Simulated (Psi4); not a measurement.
## CH4OZn: frequency calculation

CH4OZn, computed with B3LYP/def2-TZVP, RKS (Psi4 1.11).

The geometry was optimised with B3LYP/def2-TZVP.

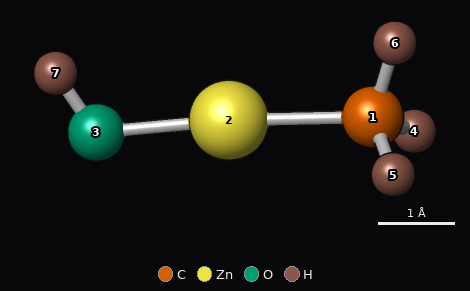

*The structure as given in the input (ball-and-stick view, seen at a tilt; atoms are numbered from 1 in the order of the input). Sticks mark near contacts.*

Bond lengths as drawn: C–H 1.09 Å, C–Zn 1.93 Å, H–O 0.96 Å and O–Zn 1.79 Å.

Summary:

- outcome: converged
- total energy: −1895.255797 hartree
- basis functions: 134
- HOMO: −7.70 eV
- LUMO: −0.65 eV
- dipole moment: 1.89 D
- hardware: 1 thread of AMD EPYC (Zen 3), 176 GiB of memory available, shared host
- wall time: 10 min
- peak memory: 1.7 GiB

Input (run.py):
```python
import numpy as np
from ase.calculators.psi4 import Psi4
from ase import Atoms
from ase.vibrations import Vibrations

atoms = Atoms(['C', 'Zn', 'O', 'H', 'H', 'H', 'H'], positions=[
    [-0.992243, 0.661914, -0.332060],
    [0.573065, -0.400443, 0.047942],
    [2.036773, -1.405567, 0.275097],
    [-1.758037, 0.047954, -0.806367],
    [-0.735881, 1.483796, -1.000789],
    [-1.398633, 1.076275, 0.590797],
    [2.332930, -1.529893, 1.180337],
])
calc = Psi4(atoms=atoms, method='b3lyp', basis='def2-TZVP', memory='1600MB', num_threads=1, charge=0, multiplicity=1, label='psi4-calc')
atoms.calc = calc

vib = Vibrations(atoms, delta=0.005)
vib.run()
vib.summary()
```

Launched with:
```bash
python run.py
```

What the program printed:
```
gradient() will perform analytic gradient computation.

   => Loading Basis Set <=

    Name: DEF2-TZVP
    Role: ORBITAL
    Keyword: BASIS

         ---------------------------------------------------------
                                   SCF
                              RKS Reference
                        1 Threads,   1525 MiB Core
         ---------------------------------------------------------

  ==> Geometry <==

    Molecular point group: c1
    Full point group: C1

    Geometry (in Angstrom), charge = 0, multiplicity = 1:

       Center              X                  Y                   Z               Mass
    ------------   -----------------  -----------------  -----------------  -----------------
         C           -1.573084182802     1.068898731990    -0.368004415421    12.000000000000
         ZN          -0.007776182802     0.006541731990     0.011997584579    63.929142010000
         O            1.455931817198    -0.998582268010     0.239152584579    15.994914619570
         H           -2.338878182802     0.454938731990    -0.842311415421     1.007825032230
         H           -1.316722182802     1.890780731990    -1.036733415421     1.007825032230
         H           -1.979474182802     1.483259731990     0.554852584579     1.007825032230
         H            1.752088817198    -1.122908268010     1.149392584579     1.007825032230

  Running in c1 symmetry.

  Rotational constants: A =      4.35335  B =      0.14217  C =      0.14133 [cm^-1]
  Rotational constants: A = 130510.16564  B =   4262.24581  C =   4237.10691 [MHz]
  Nuclear repulsion =  170.804005743555422

  Charge       = 0
  Multiplicity = 1
  Electrons    = 48
  Nalpha       = 24
  Nbeta        = 24

  ==> Algorithm <==

  SCF Algorithm Type is DF.
  DIIS enabled.
  MOM disabled.
  Fractional occupation disabled.
  Guess Type is SAD.
  Energy threshold   = 1.00e-08
  Density threshold  = 1.00e-08
  Integral threshold = 1.00e-12

  ==> Primary Basis <==

  Basis Set: DEF2-TZVP
    Blend: DEF2-TZVP
    Number of shells: 54
    Number of basis functions: 134
    Number of Cartesian functions: 151
    Spherical Harmonics?: true
    Max angular momentum: 3

  ==> DFT Potential <==

   => LibXC <=

    Version 7.1.2

   => Composite Functional: B3LYP <=

    B3LYP Hyb-GGA Exchange-Correlation Functional

    Deriv               =              1
    GGA                 =           TRUE
    Meta                =          FALSE

    Exchange Hybrid     =           TRUE
    MP2 Hybrid          =          FALSE

   => Exchange Functionals <=

    0.0800   Slater exchange
    0.7200         Becke 88

   => Exact (HF) Exchange <=

    0.2000               HF

   => Correlation Functionals <=

    0.1900   Vosko, Wilk & Nusair (VWN5_RPA)
    0.8100   Lee, Yang & Parr

   => LibXC Density Thresholds  <==

    XC_HYB_GGA_XC_B3LYP:  1.00E-15

   => Molecular Quadrature <=

    Radial Scheme          =       TREUTLER
    Pruning Scheme         =           NONE
    Nuclear Scheme         =       TREUTLER

    Blocking Scheme        =         OCTREE
    BS radius alpha        =              1
    Pruning alpha          =              1
    Radial Points          =             75
    Spherical Points       =            302
    Total Points           =         152681
    Total Blocks           =           1185
    Max Points             =            256
    Max Functions          =            131
    Weights Tolerance      =       1.00E-15

   => Loading Basis Set <=

    Name: (DEF2-TZVP AUX)
    Role: JKFIT
    Keyword: DF_BASIS_SCF

  ==> Integral Setup <==

  DFHelper Memory: AOs need 0.070 GiB; user supplied 0.726 GiB.
  SCF_SUBTYPE=INCORE selected. In-core MEM_DF algorithm will be used.
  Using in-core AOs.

  ==> MemDFJK: Density-Fitted J/K Matrices <==

    J tasked:                   Yes
    K tasked:                   Yes
    wK tasked:                   No
    Memory [MiB]:               743
    Algorithm:                 Core
    Schwarz Cutoff:           1E-12
    Mask sparsity (%):       3.6979
    Fitting Condition:        1E-10

   => Auxiliary Basis Set <=

  Basis Set: (DEF2-TZVP AUX)
    Blend: DEF2-UNIVERSAL-JKFIT
    Number of shells: 132
    Number of basis functions: 488
    Number of Cartesian functions: 639
    Spherical Harmonics?: true
    Max angular momentum: 6

  Cached 100.0% of DFT collocation blocks in 0.391 [GiB].

  Minimum eigenvalue in the overlap matrix is 1.6119454850E-03.
  Reciprocal condition number of the overlap matrix is 2.3116761735E-04.
    Using symmetric orthogonalization.

  ==> Pre-Iterations <==

  SCF Guess: Superposition of Atomic Densities via on-the-fly atomic UHF (no occupation information).

   -------------------------
    Irrep   Nso     Nmo
   -------------------------
     A        134     134
   -------------------------
    Total     134     134
   -------------------------

  ==> Iterations <==

                           Total Energy        Delta E     RMS |[F,P]|

   @DF-RKS iter SAD: -1891.99259827314245   -1.89199e+03   0.00000e+00
   @DF-RKS iter   1: -1892.56065201253182   -5.68054e-01   3.09962e-02 ADIIS/DIIS
   @DF-RKS iter   2: -1845.62504959042235    4.69356e+01   7.05182e-02 ADIIS/DIIS
   @DF-RKS iter   3: -1894.74375932464659   -4.91187e+01   1.20735e-02 ADIIS/DIIS
   @DF-RKS iter   4: -1895.04810258275461   -3.04343e-01   5.56066e-03 ADIIS/DIIS
   @DF-RKS iter   5: -1895.23866869456674   -1.90566e-01   1.61600e-03 ADIIS/DIIS
   @DF-RKS iter   6: -1895.25382901129751   -1.51603e-02   4.94452e-04 ADIIS/DIIS
   @DF-RKS iter   7: -1895.25527398315285   -1.44497e-03   2.40264e-04 ADIIS/DIIS
   @DF-RKS iter   8: -1895.25577271702559   -4.98734e-04   4.42353e-05 DIIS
   @DF-RKS iter   9: -1895.25578047113822   -7.75411e-06   2.23446e-06 DIIS
   @DF-RKS iter  10: -1895.25578049924866   -2.81104e-08   7.86074e-07 DIIS
   @DF-RKS iter  11: -1895.25578050272406   -3.47541e-09   1.32484e-07 DIIS
   @DF-RKS iter  12: -1895.25578050280274   -7.86713e-11   2.05427e-08 DIIS
   @DF-RKS iter  13: -1895.25578050280615   -3.41061e-12   4.26863e-09 DIIS
  Energy and wave function converged.

  ==> Post-Iterations <==

   Electrons on quadrature grid:
      Ntotal   =   47.9999962277 ; deviation = -3.772e-06

    Orbital Energies [Eh]
    ---------------------

    Doubly Occupied:

       1A   -347.271461     2A    -42.223901     3A    -37.203557
       4A    -37.203072     5A    -37.199974     6A    -19.092483
       7A    -10.160107     8A     -4.836106     9A     -3.228875
      10A     -3.227725    11A     -3.222310    12A     -0.939733
      13A     -0.685055    14A     -0.527924    15A     -0.509867
      16A     -0.509797    17A     -0.507517    18A     -0.507436
      19A     -0.425189    20A     -0.397695    21A     -0.395988
      22A     -0.322799    23A     -0.290254    24A     -0.282685

    Virtual:

      25A     -0.024080    26A     -0.001206    27A      0.003982
      28A      0.040002    29A      0.099296    30A      0.105969
      31A      0.110427    32A      0.145694    33A      0.181550
      34A      0.200788    35A      0.202120    36A      0.219888
      37A      0.228384    38A      0.250229    39A      0.282983
      40A      0.283489    41A      0.336408    42A      0.359809
      43A      0.374248    44A      0.444355    45A      0.467760
      46A      0.469895    47A      0.486186    48A      0.522097
      49A      0.552739    50A      0.608042    51A      0.635178
      52A      0.660360    53A      0.767781    54A      0.817284
      55A      0.836675    56A      0.950639    57A      0.953661
      58A      0.953889    59A      1.165273    60A      1.166990
      61A      1.203188    62A      1.210103    63A      1.313305
      64A      1.411217    65A      1.478945    66A      1.488040
      67A      1.509534    68A      1.525417    69A      1.530421
      70A      1.645371    71A      1.654564    72A      1.720946
      73A      1.858556    74A      1.913936    75A      1.921420
      76A      2.030032    77A      2.097307    78A      2.115262
      79A      2.126719    80A      2.141682    81A      2.248355
      82A      2.301940    83A      2.343638    84A      2.368085
      85A      2.369756    86A      2.387714    87A      2.472951
      88A      2.571259    89A      2.572050    90A      2.657758
      91A      2.670471    92A      2.813594    93A      2.856897
      94A      3.091461    95A      3.101069    96A      3.172498
      97A      3.213837    98A      3.218065    99A      3.338729
     100A      3.343722   101A      3.510551   102A      3.510971
     103A      3.659432   104A      3.772979   105A      4.193043
     106A      4.197841   107A      4.243421   108A      4.424738
     109A      4.771644   110A      4.776057   111A      4.857881
     112A      4.908080   113A      5.153794   114A      5.183032
     115A      5.263158   116A      5.276982   117A      5.422404
     118A      5.462720   119A      5.536853   120A      6.176834
     121A      6.322534   122A      6.384306   123A      6.395138
     124A      6.482443   125A      6.499022   126A      6.499027
     127A      6.507002   128A      6.510331   129A      6.568773
     130A      6.573948   131A      6.924253   132A      7.001171
     133A     22.149457   134A     43.321568

    Final Occupation by Irrep:
              A
    DOCC [    24 ]
    NA   [    24 ]
    NB   [    24 ]

  @DF-RKS Final Energy: -1895.25578050280615

   => Energetics <=

    Nuclear Repulsion Energy =            170.8040057435554218
    One-Electron Energy =               -2980.4484477317005258
    Two-Electron Energy =                 984.2522172728577061
    DFT Exchange-Correlation Energy =     -69.8635557875191751
    Empirical Dispersion Energy =           0.0000000000000000
    VV10 Nonlocal Energy =                  0.0000000000000000
    Total Energy =                      -1895.2557805028063740

Computation Completed

Properties will be evaluated at   0.000000,   0.000000,   0.000000 [a0]

Properties computed using the SCF density matrix

 Multipole Moments:

 ------------------------------------------------------------------------------------
     Multipole            Electronic (a.u.)      Nuclear  (a.u.)        Total (a.u.)
 ------------------------------------------------------------------------------------

 L = 1.  Multiply by 2.5417464519 to convert [e a0] to [Debye]
 Dipole X            :          3.1278670           -3.6043158           -0.4764488
 Dipole Y            :         -2.1344518            2.5077745            0.3733227
 Dipole Z            :          0.6365974           -0.2072613            0.4293362
 Magnitude           :                                                    0.7420936

 ------------------------------------------------------------------------------------

	total time  =         15 seconds =       0.25 minutes

         ------------------------------------------------------------
                                   SCF GRAD
         ------------------------------------------------------------

  ==> Geometry <==

    Molecular point group: c1
    Full point group: C1

    Geometry (in Angstrom), charge = 0, multiplicity = 1:

       Center              X                  Y                   Z               Mass
    ------------   -----------------  -----------------  -----------------  -----------------
         C           -1.573084182802     1.068898731990    -0.368004415421    12.000000000000
         ZN          -0.007776182802     0.006541731990     0.011997584579    63.929142010000
         O            1.455931817198    -0.998582268010     0.239152584579    15.994914619570
         H           -2.338878182802     0.454938731990    -0.842311415421     1.007825032230
         H           -1.316722182802     1.890780731990    -1.036733415421     1.007825032230
         H           -1.979474182802     1.483259731990     0.554852584579     1.007825032230
         H            1.752088817198    -1.122908268010     1.149392584579     1.007825032230

  Nuclear repulsion =  170.804005743555422

  ==> Basis Set <==

  Basis Set: DEF2-TZVP
    Blend: DEF2-TZVP
    Number of shells: 54
    Number of basis functions: 134
    Number of Cartesian functions: 151
    Spherical Harmonics?: true
    Max angular momentum: 3

  ==> DFJKGrad: Density-Fitted SCF Gradients <==

    Gradient:                    1
    J tasked:                  Yes
    K tasked:                  Yes
    wK tasked:                  No
    Integrals threads:           1
    Memory [MiB]:             1144
    Schwarz Cutoff:          1E-12
    Fitting Condition:       1E-10

   => Auxiliary Basis Set <=

  Basis Set: (DEF2-TZVP AUX)
    Blend: DEF2-UNIVERSAL-JKFIT
    Number of shells: 132
    Number of basis functions: 488
    Number of Cartesian functions: 639
    Spherical Harmonics?: true
    Max angular momentum: 6

  ==> DFT Potential <==

   => LibXC <=

    Version 7.1.2

   => Composite Functional: B3LYP <=

    B3LYP Hyb-GGA Exchange-Correlation Functional

    Deriv               =              1
    GGA                 =           TRUE
    Meta                =          FALSE

    Exchange Hybrid     =           TRUE
    MP2 Hybrid          =          FALSE

   => Exchange Functionals <=

    0.0800   Slater exchange
    0.7200         Becke 88

   => Exact (HF) Exchange <=

    0.2000               HF

   => Correlation Functionals <=

    0.1900   Vosko, Wilk & Nusair (VWN5_RPA)
    0.8100   Lee, Yang & Parr

   => LibXC Density Thresholds  <==

    XC_HYB_GGA_XC_B3LYP:  1.00E-15

   => Molecular Quadrature <=

    Radial Scheme          =       TREUTLER
    Pruning Scheme         =           NONE
    Nuclear Scheme         =       TREUTLER

    Blocking Scheme        =         OCTREE
    BS radius alpha        =              1
    Pruning alpha          =              1
    Radial Points          =             75
    Spherical Points       =            302
    Total Points           =         152681
    Total Blocks           =           1185
    Max Points             =            256
    Max Functions          =            131
    Weights Tolerance      =       1.00E-15

  -Total Gradient:
     Atom            X                  Y                   Z
    ------   -----------------  -----------------  -----------------
       1        0.000163312475    -0.000109386095     0.000089395766
       2       -0.000528385732     0.000370093437    -0.000046318360
       3       -0.001789817962     0.000868694942    -0.004202964792
       4        0.000420267755    -0.000240703348     0.000116778703
       5        0.000381718732    -0.000295037426     0.000122799979
       6        0.000413194325    -0.000290505562     0.000034020446
       7        0.000929724014    -0.000296157372     0.003891527169

	total time  =          5 seconds =       0.08 minutes
```

Standard output:
```
---------------------
  #    meV     cm^-1
---------------------
  0    9.4i     75.8i
  1    3.7i     29.8i
  2    3.4i     27.4i
  3    3.0i     23.8i
  4    0.2i      1.6i
  5    0.1i      0.4i
  6    0.0       0.4
  7   18.2     146.6
  8   18.2     147.1
  9   66.1     533.2
 10   83.4     672.5
 11   86.8     699.8
 12   89.4     721.1
 13   92.5     745.8
 14  150.4    1212.7
 15  180.9    1459.2
 16  180.9    1459.4
 17  377.1    3041.3
 18  386.8    3119.4
 19  386.9    3120.6
 20  478.3    3857.7
---------------------
Zero-point energy: 1.298 eV
```

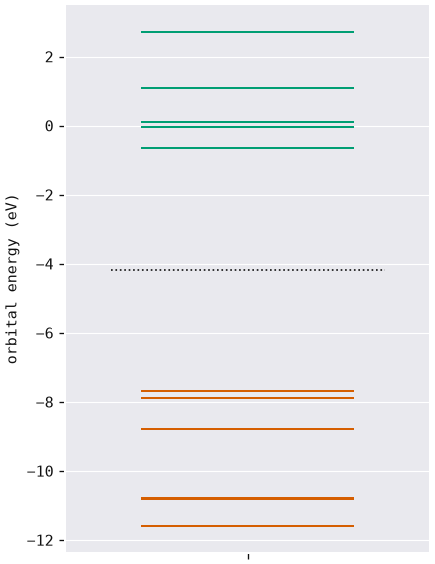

*Orbital energies near the frontier; the dotted line parts filled from empty levels, and levels within 0.02 eV of each other stand side by side.*

Highest filled −7.70 eV, lowest empty −0.65 eV, 7.05 eV apart.
